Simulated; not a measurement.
# BrH5OSi2: what the fields show

```xyz
9

Br    0.2305   -0.0563   -1.3920
O    -0.3324   -1.7524    1.3025
Si    0.2649   -0.2745    0.8414
Si   -1.1555    1.3558    1.7201
H     0.1538   -2.5336    1.0181
H     1.7024   -0.1296    1.2207
H    -2.5284    1.1381    1.1759
H    -1.1851    1.2858    3.2128
H    -0.6543    2.6983    1.2982
```

Geometry: PBE0-D3(BJ)/def2-SVP.

Method: isolated molecule in a Gaussian basis; Kohn-Sham density functional theory, functional PBE0.

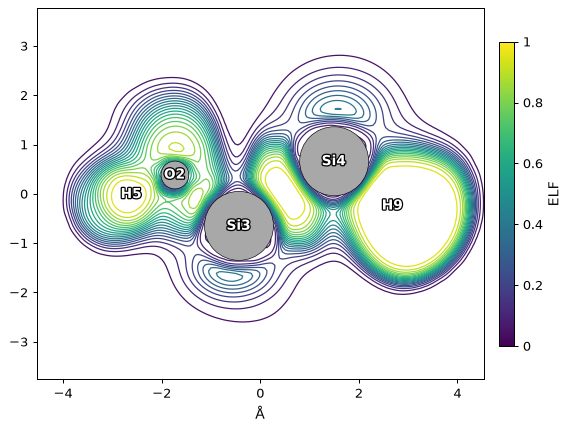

Figure 1. Electron localisation function on the plane of atoms Si3, Si4 and H9. Grey discs cover the atomic cores.

Q: Describe what can be read from this map.

A:
- Atoms in the plane: O, Si and H.
- Si–O (1.66 Å): the ELF peaks at about 0.85 between the atoms (a polar covalent bond).
- Si–Si (2.33 Å): the ELF peaks at about 1 between the atoms (a covalent bond).
- O–H (0.96 Å): the ELF climbs to about 1 towards the hydrogen, as it does in any bond to H; a covalent bond by its length.
- Si–H (1.49 Å): the ELF climbs to about 1 towards the hydrogen.
- The ELF also peaks beside O2, away from the bonds: lone-pair regions.

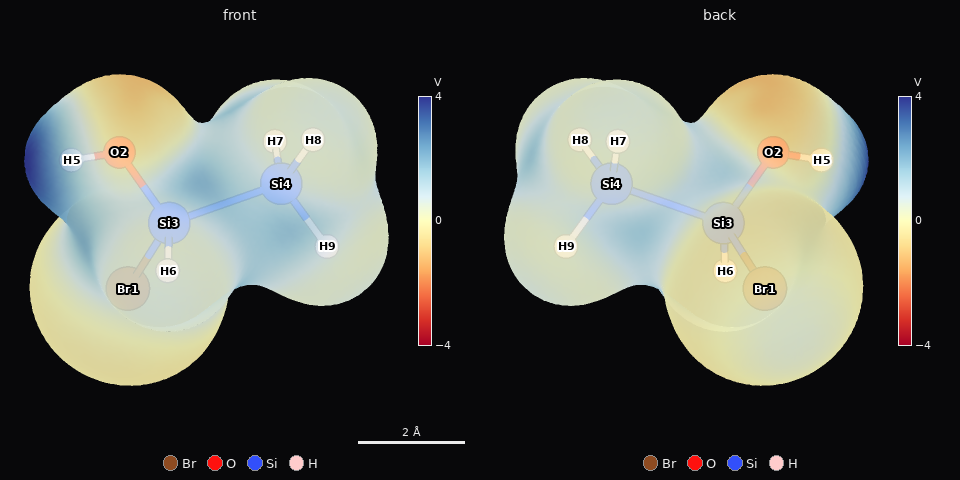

Figure 2. The electrostatic potential painted on the density surface at 0.004 e/bohr³, seen from the front and from behind; red is negative and blue positive.

Q: Describe the electrostatic potential map.

A: The most negative region (about −1.1 V) lies over O2, the most positive (about +3.8 V) over H5. Br1 shows a σ-hole: about +0.5 V at the tip opposite its bond, against about −0.3 V on its flanks. O2 is a likely acceptor of a hydrogen bond.

Q: What dipole moment does the calculation give?

A: Its dipole moment is 1.35 D.

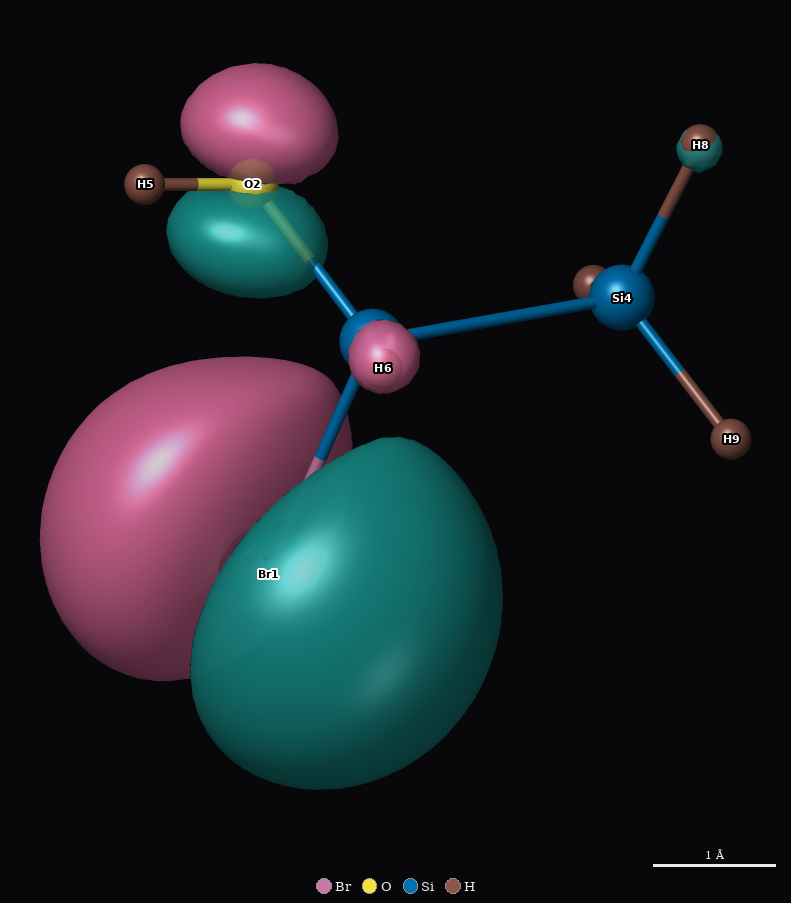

Figure 3. The HOMO−1 at ±0.08 Å⁻³ᐟ² (teal and pink are the two phases), seen at a tilt.

Q: Describe this orbital and give its energy.

A: Its weight (Hirshfeld) is mainly on Br1 (about 85 %); largely a lone pair of Br1. Its energy is −8.59 eV.

Cost: the run behind this (9 atoms in its input) took 11 s of wall time on 2 threads of Arm Neoverse V1. Command: `dft run input.yaml --threads 2 --pin off --max-ram 4350MiB --events-out events.jsonl --progress --plain --runs-dir runs`. The host was shared, so the time is rough. The program was a development build.
